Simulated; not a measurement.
# The potential step between two gates: antimonene under In2Se2, AB

Two oppositely charged gates put a neutral stack in a displacement field D. The voltage between them is D/ε₀ times an electrical distance, shorter than the real one because the stack screens.

**Method.** Plane waves with PAW datasets (the program's set soft_2), PBE-D3(BJ); isolated slab, charged sheets 6 Å from the outer atoms behind model barriers, atoms held. Voltages count from the uncharged case.

| run | D/ε₀ (V/nm) | step in an electron's potential, upper less lower gate (eV) |
| --- | --- | --- |
| run 1 | 0.000 | 0.000 |
| run 2 | 0.543 | 0.553 |
| run 3 | 1.086 | 1.106 |
| run 4 | 2.171 | 2.212 |
| run 5 | 4.343 | ? |

**Question.** What value belongs in the row marked “?”, and how far can the other rows tell?

A least-squares line through the 4 rows shown has slope 1.0189 and intercept −0.0002; no row lies more than 0.001 eV off it. The size of the slope, 1.019 nm, is the electrical distance; the sheets are 2.206 nm apart, and screening reaches beyond the outer atoms. At 4.343 it gives 1.0189 × 4.343 + (−0.0002) = 4.425 eV, beyond the rows fitted. Rounding and scatter of the rows alone allow about ±0.003 eV there.

The run itself gives 4.425 eV: a miss of 0.000 eV, or 0.0 % of the value. Screening stays linear to within 1 % over this range.

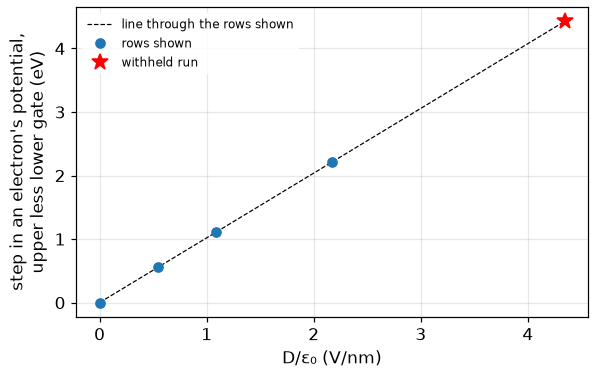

The fit and the withheld run.

**Limits.** The gates are model sheets, not atoms. Spin-orbit coupling is left out, which changes the bands of elements this heavy.

Wall times in the study that this comes from, which may hold more runs than are used here (PBE-D3(BJ), InSbSe, 6 atoms, cutoff 420 eV), all on 8 threads of Arm Neoverse V2, shared host:

| run | k-mesh | runs | wall time |
| --- | --- | --- | --- |
| cell relaxation | 12×12×1 | 1 | 71 s |
| SCF, bands and DOS | 42×42×1 | 3 | 2.8 min each |
| SCF and bands | 42×42×1 | 2 | 2.7 to 2.9 min each |
